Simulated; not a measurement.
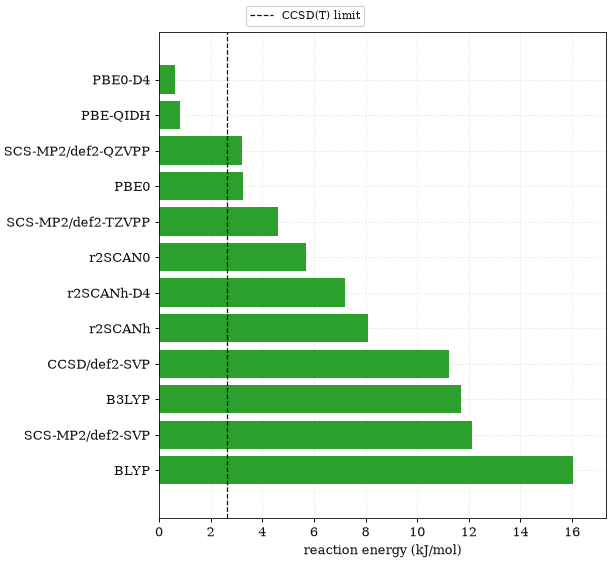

Electronic reaction energy of CH₂BFS (FB1CS1) + NH₃ (N) → CH₄BNS (NB1CS1) + HF (F) (SMILES in brackets) at several levels (functionals in def2-TZVPP unless a basis is named), isolated molecules at PBE0-D4 triple-zeta geometries, minima by their frequencies, no zero-point or thermal terms. The line is frozen-core CCSD(T) at the basis limit (MP2 extrapolated from triple and quadruple zeta, plus CCSD(T) less MP2 in a smaller set). PBE-QIDH holds a correlation term that converges slowly with the basis, so part of the distance to the limit is basis error. No dispersion term is added to PBE-QIDH, PBE0, r2SCAN0, r2SCANh, B3LYP and BLYP. The distance of SCS-MP2/def2-QZVPP, SCS-MP2/def2-TZVPP, CCSD/def2-SVP and SCS-MP2/def2-SVP to the limit includes basis error.

> What range do the values span, the line included?

From 0.6 kJ/mol (PBE0-D4) to 16.0 kJ/mol (BLYP).

> Give the values.

```tsv
level	kJ/mol	less CCSD(T) limit
PBE0-D4	0.6	−2.0
PBE-QIDH	0.8	−1.8
SCS-MP2/def2-QZVPP	3.2	0.6
PBE0	3.3	0.7
SCS-MP2/def2-TZVPP	4.6	2.0
r2SCAN0	5.7	3.1
r2SCANh-D4	7.2	4.6
r2SCANh	8.1	5.5
CCSD/def2-SVP	11.2	8.6
B3LYP	11.7	9.1
SCS-MP2/def2-SVP	12.1	9.5
BLYP	16.0	13.4
CCSD(T) limit	2.6	0.0
```
